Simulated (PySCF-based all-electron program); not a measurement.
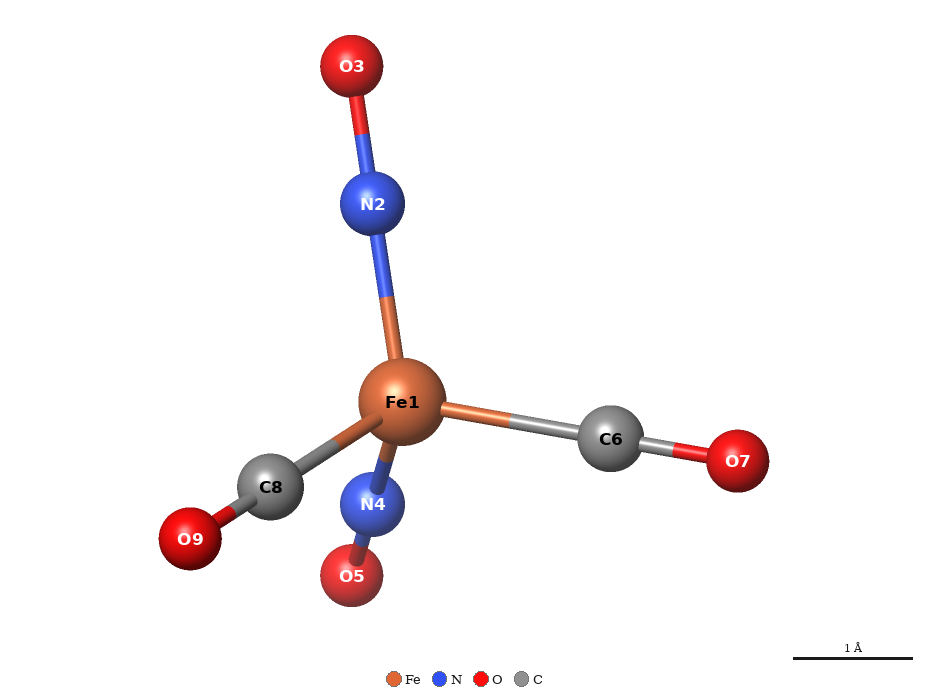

Figure drawn from computed geometries-based all-electron program.

Orthographic view with a scale bar. The species is neutral and a spin singlet. Geometry: a fixed input geometry, not necessarily a minimum.

Reconstruct the coordinates (Å) as seen: x to the right, y up, z towards the viewer, origin at the mean of the atomic positions.

```xyz
9
C2FeN2O4
Fe  -0.04   0.06  -0.11
N   -0.29   1.73  -0.16
O   -0.46   2.88  -0.21
N   -0.29  -0.81  -1.53
O   -0.46  -1.41  -2.52
C    1.72  -0.25   0.47
O    2.79  -0.44   0.82
C   -1.15  -0.66   1.22
O   -1.82  -1.10   2.03
```
